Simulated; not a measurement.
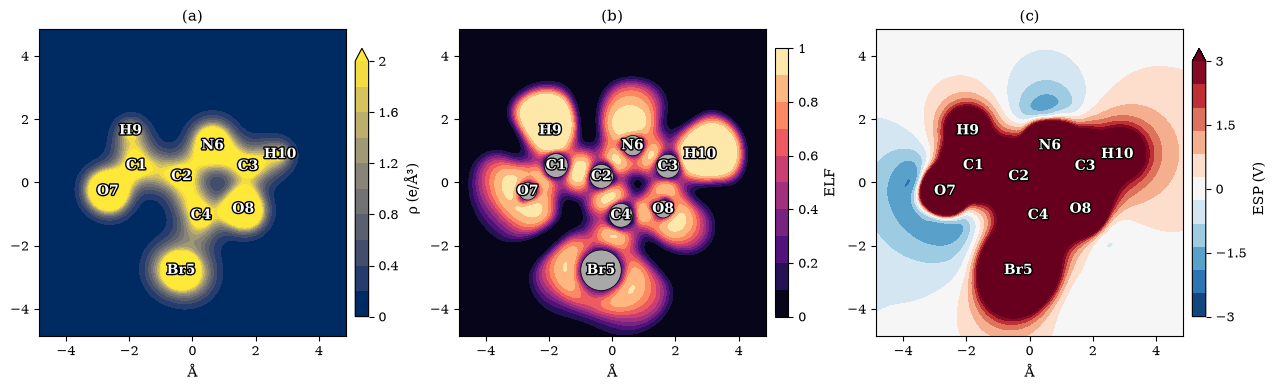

Figure. C4H2BrNO2 (SMILES O=Cc1ncoc1Br). (a) electron density; (b) electron localisation function; (c) electrostatic potential on the molecular plane. Grey discs cover the atomic cores in the ELF map.

Geometry: B3LYP/def2-SVP.

Computed with isolated molecule in a Gaussian basis; Kohn-Sham density functional theory, functional PBE0.

The calculation's input:

```
crystal:
  periodic: [false, false, false]
  atoms:
    - symbol: C
      position_ang: [0.983585, -1.095127, 0.615241]
    - symbol: C
      position_ang: [0.587556, 0.165232, -0.035479]
    - symbol: C
      position_ang: [-0.626522, 1.851173, -0.490061]
    - symbol: C
      position_ang: [1.251628, 0.922571, -0.974955]
    - symbol: Br
      position_ang: [2.877090, 0.745040, -1.837582]
    - symbol: "N"
      position_ang: [-0.616252, 0.797186, 0.249293]
    - symbol: O
      position_ang: [2.019067, -1.681635, 0.400924]
    - symbol: O
      position_ang: [0.484280, 1.996125, -1.267905]
    - symbol: H
      position_ang: [0.219818, -1.467438, 1.342499]
    - symbol: H
      position_ang: [-1.385613, 2.626787, -0.577240]
basis:
  gaussian:
    orbitals: def2-SVPD
hamiltonian:
  xc: {name: PBE0}
output:
  forces: true
  orbitals: {seedname: orbitals}
```

Command:

```sh
dft run input.yaml --threads 4 --pin off --max-ram 7830MiB --events-out events.jsonl --progress --plain --runs-dir runs
```

> Describe what can be read from this map.

The plane passes through C, Br, N, O and H nuclei. C–O (1.21 Å): ρ is about 3.3 e/Å³ halfway; the ELF peaks at about 0.85 between the atoms (a multiple bond). C–N (1.29 Å): ρ is about 2.7 e/Å³ halfway; the ELF peaks at about 0.90 between the atoms (a covalent bond). C–C (1.38 Å): the density is about 2.1 e/Å³ at the midpoint; the ELF peaks at about 0.95 between the atoms: localised, covalent bonding. C–Br (1.85 Å): the density is about 1.2 e/Å³ at the midpoint; the ELF peaks at about 0.90 between the atoms; localised, covalent bonding. C–H (1.09 Å): the density is about 2 e/Å³ at the midpoint; the ELF climbs to about 1 towards the hydrogen, as it does in any bond to H; a covalent bond by its length. The ELF also peaks beside Br5, O8, O7 and N6, away from the bonds: lone-pair regions. Outside the dense part of the molecule the potential is most negative (−1.9 V) near O7.

Run time: the run behind this (10 atoms in its input) took 7.8 s of wall time on 4 threads of Arm Neoverse V1. The host was shared with other jobs. The program was a development build.
